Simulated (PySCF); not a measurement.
Atomic calculation, with input and output: I

I, configuration 1s2 2s2 2p6 3s2 3p6 3d10 4s2 4p6 4d10 5s2 5p4 6s1, multiplicity 4. Computed at this level: unrestricted HSE06, def2-QZVPPD with ECP28, scalar-relativistic core potential (PySCF).

**Input**
```python
from pyscf import gto, scf, dft, mp, cc
mol = gto.M(atom="I 0 0 0", charge=0, spin=3, symmetry="D2h",
            basis="def2-QZVPPD",
            ecp="def2-QZVPPD")
mf = dft.UKS(mol, xc="HSE06")
mf.irrep_nelec = {'Ag': (5, 4), 'B1g': (1, 1), 'B2g': (1, 1), 'B3g': (1, 1), 'B1u': (2, 1), 'B2u': (2, 2), 'B3u': (2, 1)}
mf.kernel()
```

The script is an equivalent of what the driver set up; the driver started from orbitals of its own, so the log can be shorter than this script's would be, and it computed the properties (radii, ⟨L²⟩, response) afterwards. It held the occupations shell by shell, which the script's counts by irreducible representation don't always enforce.

**The program's output (extracts)**
```
damping factor = 0
level_shift factor = 0
DIIS = <class 'pyscf.scf.diis.CDIIS'>
diis_start_cycle = 1
diis_space = 10
diis_damp = 0
SCF conv_tol = 1e-09
SCF conv_tol_grad = None
number electrons alpha = 14  beta = 11
XC functionals = HSE06
    J. Heyd, G. E. Scuseria, and M. Ernzerhof.,  J. Chem. Phys. 118, 8207 (2003)
    J. Heyd, G. E. Scuseria, and M. Ernzerhof.,  J. Chem. Phys. 124, 219906 (2006)
    A. V. Krukau, O. A. Vydrov, A. F. Izmaylov, and G. E. Scuseria.,  J. Chem. Phys. 125, 224106 (2006)
cycle= 1 E= -297.438472681451  delta_E= -0.00764  |g|= 0.0218  |ddm|= 1.41
cycle= 2 E= -297.438755442137  delta_E= -0.000283  |g|= 0.0042  |ddm|= 0.171
cycle= 3 E= -297.438776924151  delta_E= -2.15e-05  |g|= 0.00153  |ddm|= 0.111
cycle= 4 E= -297.438780114493  delta_E= -3.19e-06  |g|= 0.000713  |ddm|= 0.0158
cycle= 5 E= -297.438781123839  delta_E= -1.01e-06  |g|= 0.000125  |ddm|= 0.0141
cycle= 6 E= -297.438781292971  delta_E= -1.69e-07  |g|= 2.99e-05  |ddm|= 0.00438
cycle= 7 E= -297.438781298036  delta_E= -5.06e-09  |g|= 3.23e-06  |ddm|= 0.000936
cycle= 8 E= -297.438781298055  delta_E= -1.9e-11  |g|= 1.49e-07  |ddm|= 8.05e-05
converged SCF energy = -297.438781298055  <S^2> = 3.7534159  2S+1 = 4.0017076
```

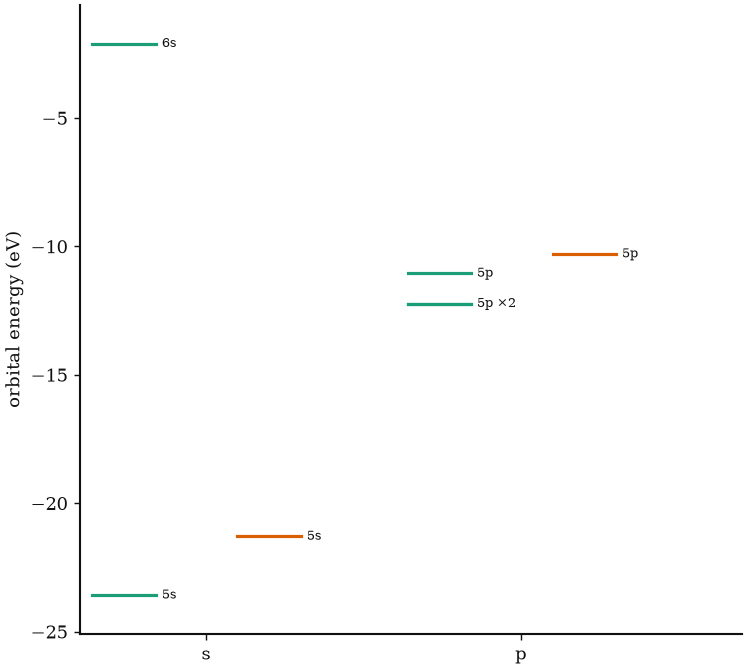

Fig. 1: Orbital energies of the mean field, from the top down to −23.6 eV, by angular momentum, α spin at the left of each column and β at the right; ×n counts the orbitals under one label. Empty levels that the record names by l alone aren't drawn. The highest filled orbital is 6s α at −2.10 eV, the lowest empty one p β at −8.59 eV.

**Summary**

```
                                                quantity                      value
                                                 outcome                  converged
total energy (valence electrons, under a core potential)        −297.438781 hartree
                                                    ⟨S²⟩                      3.753
                                                    ⟨L²⟩                       2.09
                                          SCF iterations                          8
                                                hardware  1 CPU thread, shared host
                                                CPU time      3 s (integrals apart)
```

**Remarks**

This is not the ground configuration of the species.
